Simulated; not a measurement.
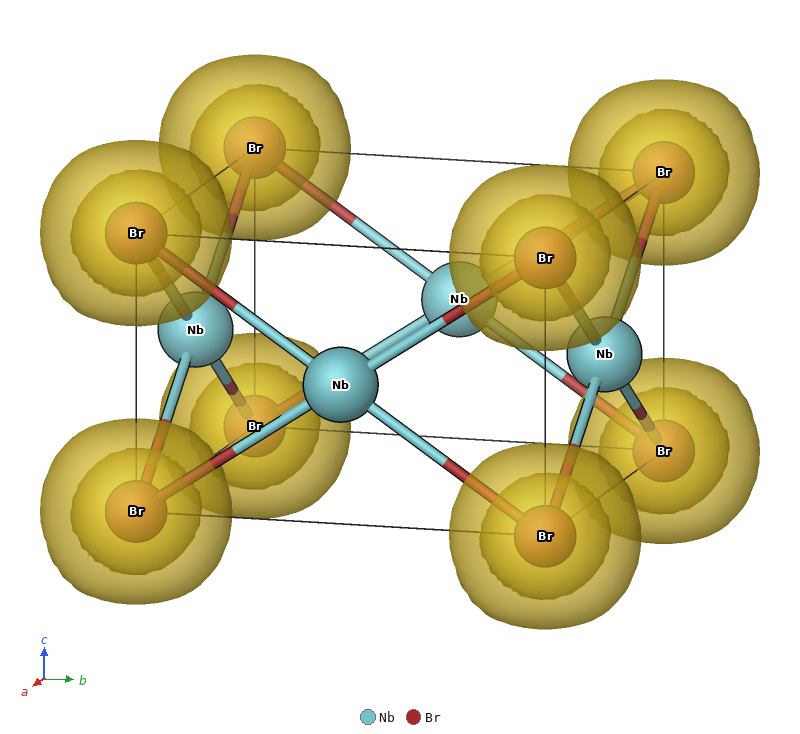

Figure 1: Nb2Br. Isosurface of the ELF at 0.75 (yellow), seen slightly off an axis. Core shells and regions of very low density are left out. Sticks mark near contacts.

Space group P4/mmm; a structure generated by program, which may or may not match a known phase; computed without spin polarisation.

Level of theory: DFT PBE, scalar-relativistic, plane waves, PAW.

Core electrons are frozen (PAW), and the valence fields are smoothed inside the atomic spheres.

What do the ELF domains correspond to?

At this value the surface marks out one region wrapped around Br (its valence shell), counted in one cell of 3 atoms. Regions shared between cells count once.

Values along some short contacts:
Nb–Br (2.69 Å): the ELF is about 0.25 at the midpoint; no shared electron pair shows on this line. Nb–Nb (2.99 Å): the ELF is about 0.40 at the midpoint.

Time and hardware: the PBE cell relaxation behind this (3 atoms in its input) took 47 s on one thread of Intel Xeon Platinum 8559C (Emerald Rapids), with a peak memory of 0.54 GiB. The host was shared, so the time is rough. The program was a development build.
